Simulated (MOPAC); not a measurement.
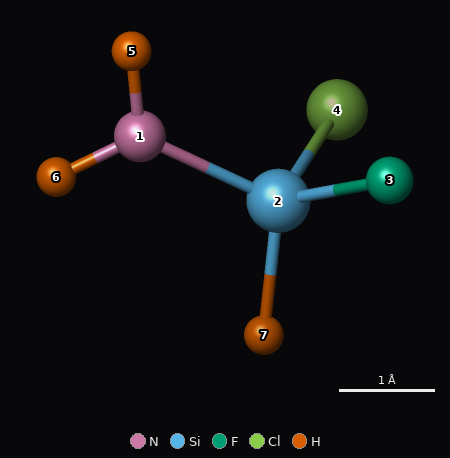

**Figure 1.** The starting structure (ball-and-stick view, seen at a tilt; atoms are numbered from 1 in the order of the input). Bond lengths as drawn: Cl–Si 2.11 Å, F–Si 1.62 Å, H–N 0.99 Å, H–Si 1.46 Å and N–Si 1.68 Å.

Geometry relaxation, with input and output: SiNH3ClF (charge +1) (part 1 of 3)

SiNH3ClF, charge +1, multiplicity 2, computed with AM1, unrestricted (MOPAC 23.2.5).

The geometry was optimised with AM1.

**What the program printed**
```
MOPAC v23.2.5
AM1 CALCULATION RESULTS

 *  AM1        - The AM1 Hamiltonian to be used
 *  DOUBLET    - SPIN STATE DEFINED AS A DOUBLET
 *
 *
 *
 *                 CHARGE ON SYSTEM = +1
 *
 *
 *
 *  THREADS=1  - MULTI-THREADING NOT USED
 *  CYCLES=    - DO A MAXIMUM OF 300 STEPS
 *  GNORM      - EXIT WHEN GRADIENT NORM DROPS BELOW 0.050
 *  AUX        - OUTPUT AUXILIARY INFORMATION
 *  DISP       - PRINT DISPERSION AND HYDROGEN BOND ENERGIES
AM1 DISP DOUBLET GNORM=0.05 CHARGE=1 CYCLES=300 THREADS=1 AUX(PRECISION=6)
 optimise of ClFH3NSi

   ATOM   CHEMICAL          X               Y               Z
  NUMBER   SYMBOL      (ANGSTROMS)     (ANGSTROMS)     (ANGSTROMS)

     1       N         -0.72235800  *  -0.75698400  *  -0.24352300  *
     2      Si          0.49890500  *   0.32181700  *   0.16361600  *
     3       F          0.68873300  *   0.46027100  *   1.76498600  *
     4      Cl         -0.03004900  *   2.22338700  *  -0.57020500  *
     5       H         -1.60478500  *  -0.78683300  *   0.19548100  *
     6       H         -0.66233600  *  -1.41290900  *  -0.97673100  *
     7       H          1.75885300  *  -0.03878900  *  -0.47238100  *

          CARTESIAN COORDINATES

    NO.       ATOM           X           Y           Z

     1         N         -0.7224     -0.7570     -0.2435
     2        Si          0.4989      0.3218      0.1636
     3         F          0.6887      0.4603      1.7650
     4        Cl         -0.0300      2.2234     -0.5702
     5         H         -1.6048     -0.7868      0.1955
     6         H         -0.6623     -1.4129     -0.9767
     7         H          1.7589     -0.0388     -0.4724

           Empirical Formula: H3 N Si F Cl  =     7 atoms

      MOLECULAR POINT GROUP   :   C1

 DOUBLET STATE CALCULATION

          UHF CALCULATION, NO. OF ALPHA ELECTRONS =   13
                           NO. OF BETA  ELECTRONS =   12

          Geometry optimization using EF

          DIAGONAL MATRIX USED AS START HESSIAN
```

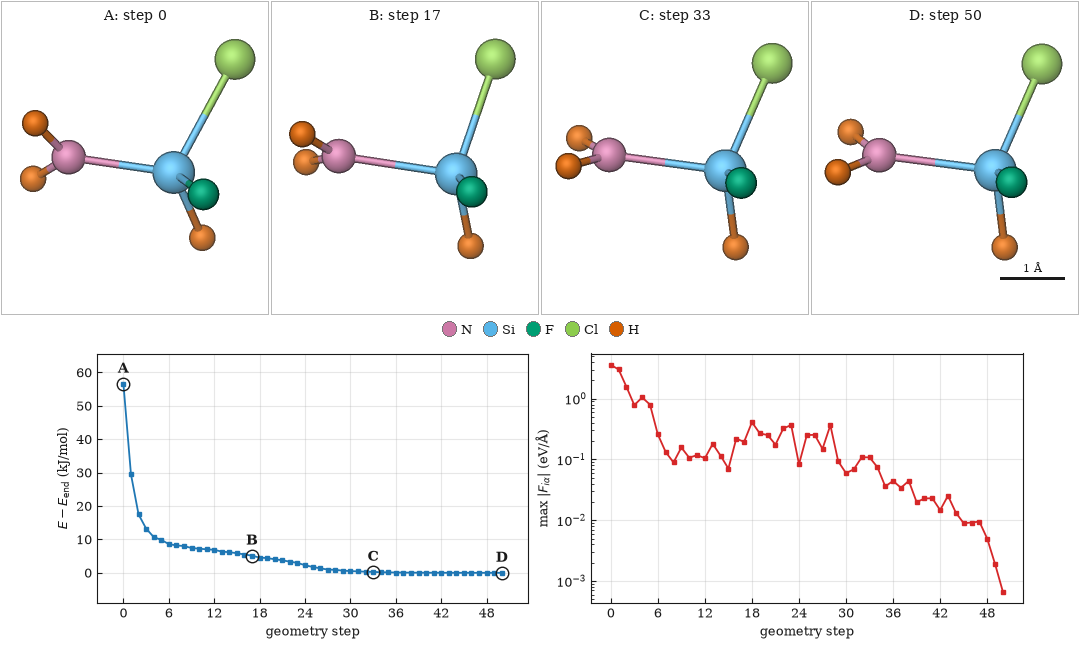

**Figure 2.** Frames of the relaxation (ball-and-stick view, seen at a tilt) above the curves, on which the letters mark them (steps are counted from 0).

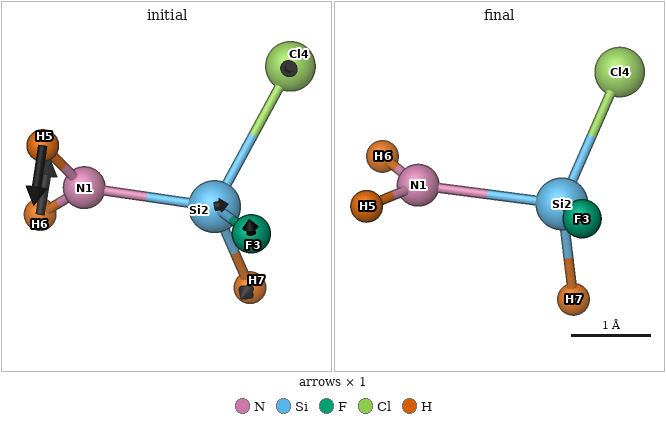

**Figure 3.** Before (left) and after (right) the relaxation, at one scale (ball-and-stick view, seen at a tilt). The black arrows give the displacements, at true length. H5 moves most after the best rigid fit: 0.78 Å. By element the largest moves are H 0.78 Å, Cl 0.26 Å, F 0.21 Å, Si 0.19 Å, N 0.03 Å. Among the contacts that change: N1–Si2 1.680 → 1.851 Å, Si2–Cl4 2.106 → 2.012 Å, N1–H5 0.986 → 1.004 Å, Si2–F3 1.619 → 1.603 Å. Among the angles that change: N1–Si2–H7 111.4° → 99.3°, F3–Si2–Cl4 107.3° → 116.4°, Cl4–Si2–H7 106.8° → 115.5°. After 50 geometry steps the energy has fallen by 56.6 kJ/mol. Largest force component: 3.6 eV/Å at the start, 0.00067 eV/Å at the end. (Atoms are counted from 1 in the order of the input.)

```
 CYCLE:     1 TIME:   0.000 TIME LEFT:  2.00D  GRAD.:   141.224 HEAT:  73.92670
 CYCLE:     2 TIME:   0.008 TIME LEFT:  2.00D  GRAD.:   109.694 HEAT:  67.44127
 CYCLE:     3 TIME:   0.000 TIME LEFT:  2.00D  GRAD.:    61.021 HEAT:  64.57622
 CYCLE:     4 TIME:   0.008 TIME LEFT:  2.00D  GRAD.:    43.429 HEAT:  63.56451
 CYCLE:     5 TIME:   0.000 TIME LEFT:  2.00D  GRAD.:    42.229 HEAT:  62.95621
 CYCLE:     6 TIME:   0.000 TIME LEFT:  2.00D  GRAD.:    36.423 HEAT:  62.75178
 CYCLE:     7 TIME:   0.000 TIME LEFT:  2.00D  GRAD.:    13.063 HEAT:  62.45092
 CYCLE:     8 TIME:   0.008 TIME LEFT:  2.00D  GRAD.:     5.831 HEAT:  62.35491
 CYCLE:     9 TIME:   0.000 TIME LEFT:  2.00D  GRAD.:     4.406 HEAT:  62.31062
 CYCLE:    10 TIME:   0.000 TIME LEFT:  2.00D  GRAD.:     6.367 HEAT:  62.17094
 CYCLE:    11 TIME:   0.000 TIME LEFT:  2.00D  GRAD.:     5.044 HEAT:  62.12061
 CYCLE:    12 TIME:   0.000 TIME LEFT:  2.00D  GRAD.:     4.549 HEAT:  62.07642
 CYCLE:    13 TIME:   0.008 TIME LEFT:  2.00D  GRAD.:     4.834 HEAT:  62.04010
 CYCLE:    14 TIME:   0.000 TIME LEFT:  2.00D  GRAD.:     8.582 HEAT:  61.91266
 CYCLE:    15 TIME:   0.000 TIME LEFT:  2.00D  GRAD.:     4.770 HEAT:  61.86699
 CYCLE:    16 TIME:   0.000 TIME LEFT:  2.00D  GRAD.:     4.215 HEAT:  61.80031
 CYCLE:    17 TIME:   0.000 TIME LEFT:  2.00D  GRAD.:     9.696 HEAT:  61.70353
 CYCLE:    18 TIME:   0.008 TIME LEFT:  2.00D  GRAD.:     8.640 HEAT:  61.62126
 CYCLE:    19 TIME:   0.000 TIME LEFT:  2.00D  GRAD.:    13.556 HEAT:  61.48225
 CYCLE:    20 TIME:   0.000 TIME LEFT:  2.00D  GRAD.:    10.428 HEAT:  61.44920
 CYCLE:    21 TIME:   0.000 TIME LEFT:  2.00D  GRAD.:     8.904 HEAT:  61.36352
 CYCLE:    22 TIME:   0.008 TIME LEFT:  2.00D  GRAD.:     7.435 HEAT:  61.29000
 CYCLE:    23 TIME:   0.000 TIME LEFT:  2.00D  GRAD.:    14.553 HEAT:  61.19068
 CYCLE:    24 TIME:   0.000 TIME LEFT:  2.00D  GRAD.:    13.460 HEAT:  61.10381
 CYCLE:    25 TIME:   0.000 TIME LEFT:  2.00D  GRAD.:     4.785 HEAT:  60.93764
 CYCLE:    26 TIME:   0.008 TIME LEFT:  2.00D  GRAD.:     9.203 HEAT:  60.81479
 CYCLE:    27 TIME:   0.000 TIME LEFT:  2.00D  GRAD.:     9.955 HEAT:  60.71646
 CYCLE:    28 TIME:   0.000 TIME LEFT:  2.00D  GRAD.:     5.994 HEAT:  60.62751
 CYCLE:    29 TIME:   0.000 TIME LEFT:  2.00D  GRAD.:    14.584 HEAT:  60.60534
 CYCLE:    30 TIME:   0.008 TIME LEFT:  2.00D  GRAD.:     4.009 HEAT:  60.54884
 CYCLE:    31 TIME:   0.000 TIME LEFT:  2.00D  GRAD.:     2.595 HEAT:  60.51590
 CYCLE:    32 TIME:   0.000 TIME LEFT:  2.00D  GRAD.:     2.956 HEAT:  60.49633
 CYCLE:    33 TIME:   0.000 TIME LEFT:  2.00D  GRAD.:     4.315 HEAT:  60.47279
 CYCLE:    34 TIME:   0.008 TIME LEFT:  2.00D  GRAD.:     4.207 HEAT:  60.46057
 CYCLE:    35 TIME:   0.000 TIME LEFT:  2.00D  GRAD.:     3.114 HEAT:  60.43434
 CYCLE:    36 TIME:   0.000 TIME LEFT:  2.00D  GRAD.:     2.070 HEAT:  60.42630
 CYCLE:    37 TIME:   0.000 TIME LEFT:  2.00D  GRAD.:     2.140 HEAT:  60.41516
 CYCLE:    38 TIME:   0.008 TIME LEFT:  2.00D  GRAD.:     1.447 HEAT:  60.40963
 CYCLE:    39 TIME:   0.000 TIME LEFT:  2.00D  GRAD.:     1.772 HEAT:  60.40485
 CYCLE:    40 TIME:   0.000 TIME LEFT:  2.00D  GRAD.:     0.886 HEAT:  60.40099
 CYCLE:    41 TIME:   0.000 TIME LEFT:  2.00D  GRAD.:     0.918 HEAT:  60.40024
 CYCLE:    42 TIME:   0.000 TIME LEFT:  2.00D  GRAD.:     0.895 HEAT:  60.39805
 CYCLE:    43 TIME:   0.008 TIME LEFT:  2.00D  GRAD.:     0.628 HEAT:  60.39692
 CYCLE:    44 TIME:   0.000 TIME LEFT:  2.00D  GRAD.:     0.956 HEAT:  60.39457
 CYCLE:    45 TIME:   0.000 TIME LEFT:  2.00D  GRAD.:     0.578 HEAT:  60.39398
 CYCLE:    46 TIME:   0.000 TIME LEFT:  2.00D  GRAD.:     0.387 HEAT:  60.39356
 CYCLE:    47 TIME:   0.000 TIME LEFT:  2.00D  GRAD.:     0.413 HEAT:  60.39337
 CYCLE:    48 TIME:   0.008 TIME LEFT:  2.00D  GRAD.:     0.422 HEAT:  60.39324
 CYCLE:    49 TIME:   0.000 TIME LEFT:  2.00D  GRAD.:     0.227 HEAT:  60.39300
 CYCLE:    50 TIME:   0.000 TIME LEFT:  2.00D  GRAD.:     0.078 HEAT:  60.39297
 CYCLE:    51 TIME:   0.000 TIME LEFT:  2.00D  GRAD.:     0.028 HEAT:  60.39297

     GRADIENT =  0.02802 IS LESS THAN CUTOFF =  0.05000

 -------------------------------------------------------------------------------
 AM1 DISP DOUBLET GNORM=0.05 CHARGE=1 CYCLES=300 THREADS=1 AUX(PRECISION=6)
 optimise of ClFH3NSi

     GEOMETRY OPTIMISED USING EIGENVECTOR FOLLOWING (EF).
     SCF FIELD WAS ACHIEVED

                              AM1 CALCULATION

          FINAL HEAT OF FORMATION =         60.39297 KCAL/MOL =     252.68420 KJ/MOL

          TOTAL ENERGY            =     -27348.04824 KCAL/MOL = ELECTRONIC ENERGY + CORE-CORE REPULSION
          ENERGY OF ATOMS         =      27408.44122 KCAL/MOL
                              SUM =         60.39297 KCAL/MOL
          DISPERSION ENERGY       =          0.00000 KCAL/MOL
                              SUM =         60.39297 KCAL/MOL = FINAL HEAT OF FORMATION

          TOTAL ENERGY            =      -1185.92361 EV
          ELECTRONIC ENERGY       =      -2661.26670 EV
          CORE-CORE REPULSION     =       1475.34309 EV
          COSMO AREA              =        113.39 SQUARE ANGSTROMS
          COSMO VOLUME            =        101.60 CUBIC ANGSTROMS

          GRADIENT NORM           =          0.02802          =       0.01059 PER ATOM
          IONIZATION POTENTIAL    =         17.105005 EV
          ALPHA SOMO LUMO (EV)    =        -17.163 -6.255
          BETA  SOMO LUMO (EV)    =        -17.105 -8.234
          NO. OF ALPHA ELECTRONS  =         13
          NO. OF BETA  ELECTRONS  =         12
          MOLECULAR WEIGHT        =         99.5673         POINT GROUP:  C1

          MOLECULAR DIMENSIONS (Angstroms)

            Atom       Atom       Distance
            H     5   Cl     4     3.90287
            H     6    F     3     3.57742
           Cl     4    H     7     2.27162

          SCF CALCULATIONS        =         57

          WALL-CLOCK TIME         =      0.109 SECONDS
          COMPUTATION TIME        =      0.108 SECONDS

   ATOM   CHEMICAL          X               Y               Z
  NUMBER   SYMBOL      (ANGSTROMS)     (ANGSTROMS)     (ANGSTROMS)

     1       N         -0.75668615  *  -0.74063419  *  -0.24630491  *
     2      Si          0.58646414  *   0.44760294  *   0.21230507  *
     3       F          0.61103734  *   0.43029759  *   1.81452689  *
     4      Cl         -0.01870939  *   2.15839664  *  -0.65558662  *
     5       H         -1.11506324  *  -1.44274782  *   0.37501629  *
     6       H         -1.17610388  *  -0.78920001  *  -1.15650508  *
     7       H          1.71873522  *  -0.21594596  *  -0.42749000  *

                             CARTESIAN COORDINATES

   1    N       -0.756686150    -0.740634189    -0.246304910
   2   Si        0.586464138     0.447602938     0.212305070
   3    F        0.611037335     0.430297586     1.814526889
   4   Cl       -0.018709389     2.158396637    -0.655586618
   5    H       -1.115063236    -1.442747825     0.375016292
   6    H       -1.176103881    -0.789200014    -1.156505082
   7    H        1.718735218    -0.215945963    -0.427489995

           Empirical Formula: H3 N Si F Cl  =     7 atoms

      MOLECULAR POINT GROUP   :   C1

          ALPHA EIGENVALUES
 -53.87427 -42.53839 -41.45125 -25.06145 -24.78871 -22.38958 -22.17362 -20.79610
 -20.50089 -19.63828 -18.37078 -17.81605 -17.16311  -6.25519  -5.86158  -4.43257
  -3.71086  -3.12828  -2.08045

           BETA EIGENVALUES
 -53.91710 -42.51021 -38.88854 -24.59935 -24.41868 -22.19347 -21.63762 -20.62600
 -19.46622 -18.52532 -17.79650 -17.10500  -8.23420  -5.81147  -5.76034  -4.23242
  -3.68425  -2.61776  -1.73560

              NET ATOMIC CHARGES AND DIPOLE CONTRIBUTIONS

  ATOM NO.   TYPE          CHARGE      No. of ELECS.   s-Pop       p-Pop
    1          N          -0.230723        5.2307     1.60345     3.62728
    2         Si           1.436261        2.5637     0.79844     1.76530
    3          F          -0.381980        7.3820     1.87841     5.50357
    4         Cl          -0.209786        7.2098     1.98049     5.22930
    5          H           0.269646        0.7304     0.73035
    6          H           0.272695        0.7273     0.72731
    7          H          -0.156113        1.1561     1.15611
 DIPOLE           X         Y         Z       TOTAL
 POINT-CHG.    -1.275    -5.869    -2.244     6.411
 HYBRID        -0.790    -0.699     0.308     1.099
 SUM           -2.065    -6.568    -1.935     7.152

          ATOMIC ORBITAL ELECTRON POPULATIONS

     Atom    s        px        py        pz
    1  N   1.60345   1.18717   1.22476   1.21535
    2 Si   0.79844   0.64062   0.62736   0.49732
    3  F   1.87841   1.91851   1.91177   1.67329
    4 Cl   1.98049   1.87472   1.51710   1.83748
    5  H   0.73035
    6  H   0.72731
    7  H   1.15611

                    (SZ)    =    0.500000
                    (S**2)  =    0.761207

          ATOMIC ORBITAL SPIN POPULATIONS

    Atom   Total    s     px     py     pz
         Atomic
    1  N  1.0820  0.047  0.517  0.397  0.121
    2 Si -0.0793 -0.014 -0.035 -0.023 -0.006
    3  F -0.0106 -0.000 -0.007 -0.005  0.001
    4 Cl  0.0118 -0.000 -0.002  0.010  0.004
    5  H -0.0399 -0.040
    6  H -0.0399 -0.040
    7  H  0.0758  0.076

 *                    *
 * JOB ENDED NORMALLY *
 *                    *

 TOTAL JOB TIME:             0.11 SECONDS

 == MOPAC DONE ==
```

**Trajectory as extended XYZ (Å, eV, eV/Å), 51 frames, from step=0 to step=50**
```
7
Properties=species:S:1:pos:R:3:forces:R:3 step=0 energy=3.20576
N    -0.7224   -0.7570   -0.2435   -1.9408  -1.4019  -0.6242
Si    0.4989    0.3218    0.1636    3.5012   3.6048   1.6058
F     0.6887    0.4603    1.7650   -0.3384  -0.3317  -0.5023
Cl   -0.0300    2.2234   -0.5702   -0.1532  -0.6461  -0.0297
H    -1.6048   -0.7868    0.1955   -0.9677  -0.2240   0.5358
H    -0.6623   -1.4129   -0.9767   -0.0379  -0.7086  -0.8670
H     1.7589   -0.0388   -0.4724   -0.0632  -0.2925  -0.1184
7
Properties=species:S:1:pos:R:3:forces:R:3 step=1 energy=2.92453
N    -0.7606   -0.7819   -0.2566    0.4083   0.3930   0.0089
Si    0.5361    0.3777    0.1951    1.1683   1.3307  -2.7380
F     0.6839    0.4439    1.7454    0.0328  -0.1400   3.0222
Cl   -0.0314    2.2055   -0.5737   -0.1865  -0.4009  -0.0383
H    -1.6206   -0.7892    0.2104   -1.1063  -0.3522   0.3861
H    -0.6677   -1.4258   -0.9973   -0.1908  -0.5912  -0.6033
H     1.7553   -0.0484   -0.4787   -0.1258  -0.2395  -0.0375
```
